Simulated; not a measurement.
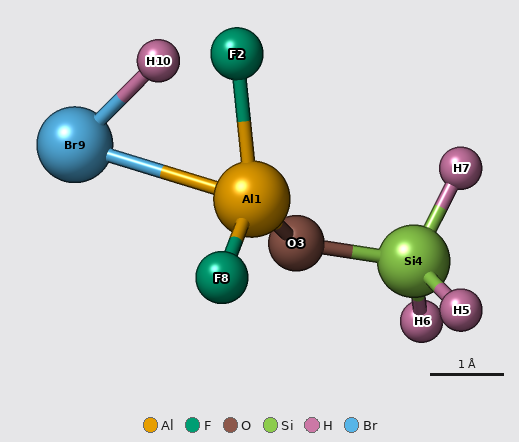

The input geometry (ball-and-stick view, seen at a tilt; atoms are numbered from 1 in the order of the input). Sticks mark near contacts. Bond lengths as drawn: Al–Br 2.71 Å, Al–F 1.69 to 2.04 Å, Al–O 1.78 Å, Br–H 1.79 Å, H–Si 1.46 Å and O–Si 1.68 Å.

## Run report: AlSiH$_{4}$BrOF$_{2}$, geometry relaxation (part 1 of 2)

The run: geometry relaxation of AlSiH$_{4}$BrOF$_{2}$. Method and program: RKS PBE0-D4/def2-SVP.

The input holds or restrains some coordinates. It belongs to a series of runs on one base structure; here: pulled along the bonds that form and break, towards end A. Figures and captions count atoms from 1; the log counts them from 0 in places.

Input file:
```yaml
crystal:
  periodic: [false, false, false]
  atoms:
    - { symbol: Al, position_ang: [0.0, 0.0, 0.0] }
    - { symbol: F, position_ang: [0.0, 0.0, 2.04] }
    - { symbol: O, position_ang: [1.5415, 0.0, -0.89] }
    - { symbol: Si, position_ang: [2.3874, -1.376, -1.352] }
    - { symbol: H, position_ang: [1.4599, -2.3514, -1.9176] }
    - { symbol: H, position_ang: [3.3882, -1.0195, -2.3535] }
    - { symbol: H, position_ang: [3.0504, -1.9546, -0.187] }
    - { symbol: F, position_ang: [-1.4635, 0.0, -0.845] }
    - { symbol: Br, position_ang: [0.1215, 2.5689, 0.8545] }
    - { symbol: H, position_ang: [0.0562, 1.1879, 1.9844] }
basis:
  gaussian: { orbitals: def2-SVP }
hamiltonian:
  xc: pbe0
  dispersion: d4
relax:
  f_tol: 0.15
  max_steps: 25
  restrain:
    - { distance: [0, 8], at: 3.61, k: 30.0 }
    - { distance: [9, 1], at: 2.12, k: 30.0 }
    - { distance: [0, 1], at: 1.69, k: 30.0 }
    - { distance: [9, 8], at: 1.55, k: 30.0 }
```

Command:
```bash
dft run input.yaml --threads 4 --pin off --max-ram 5120MiB --backend cpu --events-out ev --progress --plain --runs-dir out
```

Log:
```
The last accepted step is kept in [file] (removed where the run ends without a failure and the disk answers)
Engine: dft, aarch64-unknown-linux-gnu
Functional definition: PBE0
  parameter a = 0.25
  parameter kappa = 0.804
  parameter beta = 0.06672455060314922
  exchange = (1 - a)*pbe_x(kappa = kappa, mu = beta*pi^2/3) + a*exact_x
  correlation = pbe_c(beta = beta)
1297 factors; integrals over basis functions are off by at most 3.8e-4 eV
mean field evaluation 1: about -92024.4251 eV, gradient 6.3e1 eV
mean field evaluation 2: about -92004.2680 eV, gradient 1.2e2 eV
mean field evaluation 4: about -92031.2788 eV, gradient 7.3e0 eV
mean field evaluation 8: about -92031.3761 eV, gradient 5.6e-2 eV
mean field evaluation 16: about -92031.3761 eV, gradient 1.2e-5 eV
mean field -92031.37613282 eV, -3382.0906917740 hartree, gradient 1.2e-5 eV, S^2 0.000000; 0 other end points of the search recorded, 0 dependent functions left out
the calculation of the forces begins
reference -92031.37616660 eV, -3382.0906930153 hartree; 46, 46 occupied and 84, 84 virtual orbitals, 1297 factors
relax step   1: F+E_penalty+E_count = -92031.57950051 eV  Δ(F+E_penalty+E_count) = +0.000e0 eV  max|allowed force component| = 2.962e0 eV/Å  E_restraint = 27.77796375 eV  max|allowed force component, restraints' pulls added| = 3.290e1 eV/Å  Δτ_max = 0.0000 Å  (27 SCF iters, accepted)
  distance Al 0 - Br 8 = 2.7100 Å
  distance H 9 - F 1 = 1.1905 Å
  distance Al 0 - F 1 = 2.0400 Å
  distance H 9 - Br 8 = 1.7855 Å
these checks for a lower state are left out or cut short: starts, cluster_reference, orbital_swaps, neighbouring_geometries, increment
1297 factors; integrals over basis functions are off by at most 4.5e-4 eV
mean field -92031.15612912 eV, -3382.0826067870 hartree, gradient 1.2e-5 eV, S^2 0.000000; 0 other end points of the search recorded, 0 dependent functions left out
[... from here on the field's lines of each further geometry are left out, up to the last ...]
relax step   2: F+E_penalty+E_count = -92031.35629233 eV  Δ(F+E_penalty+E_count) = +2.232e-1 eV  max|allowed force component| = 3.011e0 eV/Å  E_restraint = 11.77282887 eV  max|allowed force component, restraints' pulls added| = 2.374e1 eV/Å  Δτ_max = 0.1949 Å  (36 SCF iters, accepted)
relax step   3: F+E_penalty+E_count = -92031.76662900 eV  Δ(F+E_penalty+E_count) = -4.103e-1 eV  max|allowed force component| = 2.687e0 eV/Å  E_restraint = 3.08582614 eV  max|allowed force component, restraints' pulls added| = 1.085e1 eV/Å  Δτ_max = 0.1901 Å  (30 SCF iters, accepted)
relax step   4: F+E_penalty+E_count = -92032.10766460 eV  Δ(F+E_penalty+E_count) = -3.410e-1 eV  max|allowed force component| = 1.952e0 eV/Å  E_restraint = 0.14666885 eV  max|allowed force component, restraints' pulls added| = 2.337e0 eV/Å  Δτ_max = 0.1975 Å  (30 SCF iters, accepted)
relax step   5: F+E_penalty+E_count = -92032.32745500 eV  Δ(F+E_penalty+E_count) = -2.198e-1 eV  max|allowed force component| = 1.601e0 eV/Å  E_restraint = 0.09420177 eV  max|allowed force component, restraints' pulls added| = 1.462e0 eV/Å  Δτ_max = 0.1998 Å  (28 SCF iters, accepted)
relax step   6: F+E_penalty+E_count = -92032.37641739 eV  Δ(F+E_penalty+E_count) = -4.896e-2 eV  max|allowed force component| = 1.559e0 eV/Å  E_restraint = 0.06365501 eV  max|allowed force component, restraints' pulls added| = 1.224e0 eV/Å  Δτ_max = 0.1937 Å  (28 SCF iters, accepted)
relax step   7: F+E_penalty+E_count = -92032.46965742 eV  Δ(F+E_penalty+E_count) = -9.324e-2 eV  max|allowed force component| = 1.454e0 eV/Å  E_restraint = 0.03845934 eV  max|allowed force component, restraints' pulls added| = 3.096e-1 eV/Å  Δτ_max = 0.1997 Å  (29 SCF iters, accepted)
relax step   8: F+E_penalty+E_count = -92032.48804182 eV  Δ(F+E_penalty+E_count) = -1.838e-2 eV  max|allowed force component| = 1.413e0 eV/Å  E_restraint = 0.03362363 eV  max|allowed force component, restraints' pulls added| = 4.621e-1 eV/Å  Δτ_max = 0.1714 Å  (28 SCF iters, accepted)
relax step   9: F+E_penalty+E_count = -92032.53895325 eV  Δ(F+E_penalty+E_count) = -5.091e-2 eV  max|allowed force component| = 1.413e0 eV/Å  E_restraint = 0.03959699 eV  max|allowed force component, restraints' pulls added| = 1.546e-1 eV/Å  Δτ_max = 0.2000 Å  (27 SCF iters, accepted)
relax step  10: F+E_penalty+E_count = -92032.55279509 eV  Δ(F+E_penalty+E_count) = -1.384e-2 eV  max|allowed force component| = 1.382e0 eV/Å  E_restraint = 0.03633027 eV  max|allowed force component, restraints' pulls added| = 1.113e-1 eV/Å  Δτ_max = 0.1999 Å  (28 SCF iters, accepted)
relax step  11: F+E_penalty+E_count = -92032.52738520 eV  Δ(F+E_penalty+E_count) = +2.541e-2 eV  max|allowed force component| = 1.518e0 eV/Å  E_restraint = 0.05084142 eV  max|allowed force component, restraints' pulls added| = 1.366e0 eV/Å  Δτ_max = 0.1954 Å  (28 SCF iters, rejected (line search))
relax step  12: F+E_penalty+E_count = -92032.55807181 eV  Δ(F+E_penalty+E_count) = -5.277e-3 eV  max|allowed force component| = 1.370e0 eV/Å  E_restraint = 0.03826460 eV  max|allowed force component, restraints' pulls added| = 7.438e-2 eV/Å  Δτ_max = 0.0383 Å  (29 SCF iters, accepted)
relax step  13: F+E_penalty+E_count = -92032.55689888 eV  Δ(F+E_penalty+E_count) = +1.173e-3 eV  max|allowed force component| = 1.385e0 eV/Å  E_restraint = 0.03404901 eV  max|allowed force component, restraints' pulls added| = 2.022e-1 eV/Å  Δτ_max = 0.0975 Å  (27 SCF iters, accepted)
relax step  14: F+E_penalty+E_count = -92032.55544944 eV  Δ(F+E_penalty+E_count) = +1.449e-3 eV  max|allowed force component| = 1.345e0 eV/Å  E_restraint = 0.03427919 eV  max|allowed force component, restraints' pulls added| = 3.638e-1 eV/Å  Δτ_max = 0.1306 Å  (28 SCF iters, rejected (line search))
the calculation of the forces begins
reference -92032.37577351 eV, -3382.1274278915 hartree; 46, 46 occupied and 84, 84 virtual orbitals, 1297 factors
relax step  15: F+E_penalty+E_count = -92032.56597890 eV  Δ(F+E_penalty+E_count) = -9.080e-3 eV  max|allowed force component| = 1.316e0 eV/Å  E_restraint = 0.03999803 eV  max|allowed force component, restraints' pulls added| = 1.247e-2 eV/Å  Δτ_max = 0.0531 Å  (29 SCF iters, accepted)
  distance Al 0 - Br 8 = 3.6037 Å
  distance H 9 - F 1 = 2.1177 Å
  distance Al 0 - F 1 = 1.6771 Å
  distance H 9 - Br 8 = 1.5005 Å
1297 factors; integrals over basis functions are off by at most 6.8e-4 eV
mean field evaluation 128: about -92032.3757 eV, gradient 3.3e-3 eV
```

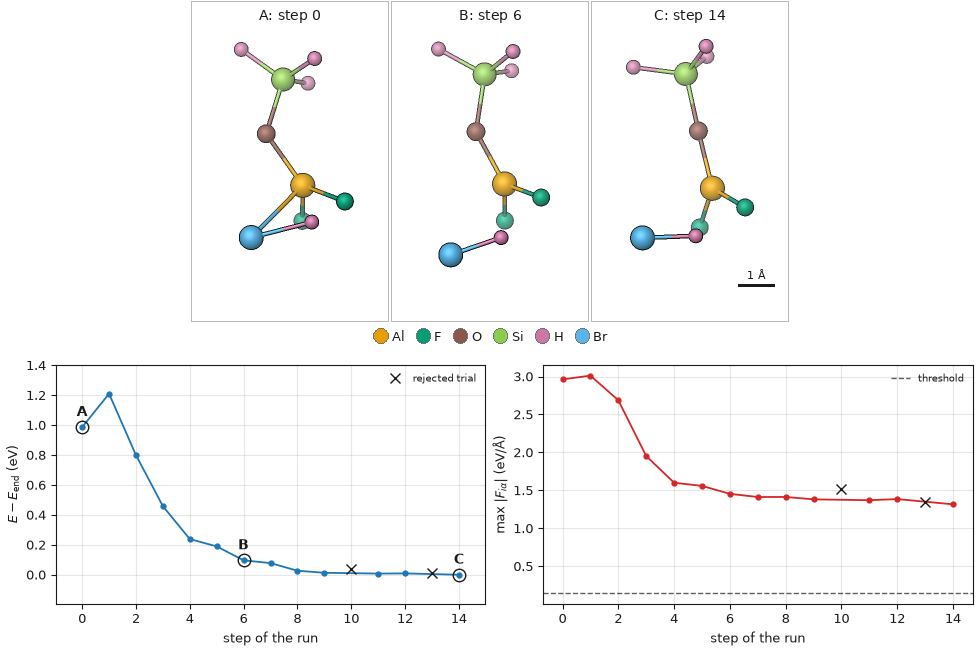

Frames of the restrained relaxation (ball-and-stick view, seen at an oblique angle) above the curves, on which the letters mark them (the first geometry is step 0 here and step 1 in the log).

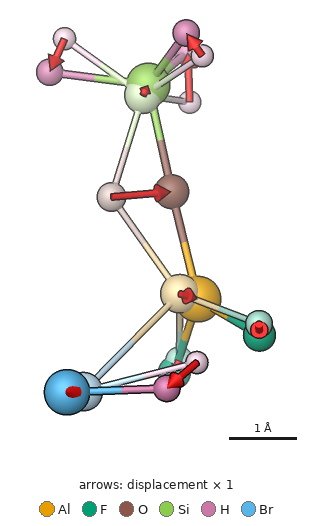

Start (faint) and end (solid) with the displacements as red arrows, at true length (ball-and-stick view, seen at an oblique angle). The two geometries are laid on each other by the best rigid fit. The atom that moves furthest after the best rigid fit is O3 (0.99 Å). By element the largest moves are O 0.99 Å, H 0.76 Å, Br 0.76 Å, F 0.54 Å, Al 0.35 Å, Si 0.19 Å. Among the contacts that change: Al1–Br9 2.710 → 3.604 Å, Al1–F2 2.040 → 1.677 Å, Br9–H10 1.786 → 1.500 Å, Al1–O3 1.780 → 1.667 Å. Bonds break: Al1–Br9 (2.71 → 3.60 Å). Among the angles that change: Al1–O3–Si4 125.0° → 177.9°, F2–Al1–F8 120.0° → 116.8°, O3–Al1–F8 120.0° → 122.5°. Over 14 geometry steps the energy falls by 0.986 eV. Largest force component: 3 eV/Å at the start, 1.3 eV/Å at the end. The line search rejected the trial steps at points 10, 13 (counted from 0) and went back. (Atoms are counted from 1 in the order of the input.)

```
mean field -92032.37573685 eV, -3382.1274265445 hartree, gradient 1.2e-5 eV, S^2 0.000000; 1 other end points of the search recorded, 0 dependent functions left out
the calculation of the forces begins
reference -92032.37577351 eV, -3382.1274278915 hartree; 46, 46 occupied and 84, 84 virtual orbitals, 1297 factors
Total energy: -92032.56601555 eV, -3382.1344191578 hartree
Atom 0 at    -0.258154    -0.239950     0.000540 Å, force     0.008850     0.196411     0.453712 eV/Å
Atom 1 at    -0.403073    -0.113488     1.666554 Å, force     0.045976     0.031177    -0.371309 eV/Å
Atom 2 at     1.125614    -0.871633    -0.681582 Å, force     0.006647    -0.005710     0.000276 eV/Å
Atom 3 at     2.466316    -1.547785    -1.374526 Å, force    -0.002503     0.012469     0.004802 eV/Å
Atom 4 at     2.072319    -2.768465    -2.138487 Å, force    -0.000017     0.002091     0.000248 eV/Å
Atom 5 at     3.103570    -0.568965    -2.303445 Å, force    -0.005906     0.001421     0.004774 eV/Å
Atom 6 at     3.445401    -1.930306    -0.314892 Å, force    -0.001238     0.002870     0.000663 eV/Å
Atom 7 at    -1.589085     0.144760    -0.890916 Å, force    -0.008812     0.002540    -0.006662 eV/Å
Atom 8 at     0.518533     3.047154     1.256785 Å, force    -0.486163    -1.316370     0.775513 eV/Å
Atom 9 at     0.060158     1.903978     2.113767 Å, force     0.443166     1.073101    -0.862016 eV/Å
Dipole moment:     0.216277    -0.196658     0.016341 e Å
```

Trajectory as extended XYZ (Å, eV, eV/Å), 15 frames, from step=1 to step=15:
```
10
Properties=species:S:1:pos:R:3:forces:R:3 step=1 energy=-92031.57950
Al    0.0000    0.0000    0.0000    0.8771   2.9623   0.1491
F     0.0000    0.0000    2.0400   -0.0223   0.4161  -2.0190
O     1.5415    0.0000   -0.8900   -1.7076  -1.1371   1.2886
Si    2.3874   -1.3760   -1.3520   -0.1131   0.9550   0.0308
H     1.4599   -2.3514   -1.9176   -0.4431  -0.5520  -0.2425
H     3.3882   -1.0195   -2.3535    0.3790   0.1445  -0.3910
H     3.0504   -1.9546   -0.1870    0.2901  -0.3496   0.5332
F    -1.4635    0.0000   -0.8450    0.8755  -0.6570   0.9231
Br    0.1215    2.5689    0.8545   -0.1217  -1.3896   0.2763
H     0.0562    1.1879    1.9844   -0.0139  -0.3925  -0.5486
```

Run time: the PBE0-D4/def2-SVP relaxation behind this (10 atoms in its input) took 52 s of wall time on 4 threads of Arm Neoverse V2, with a peak memory of 0.36 GiB. The host was shared, and the program was a development build.
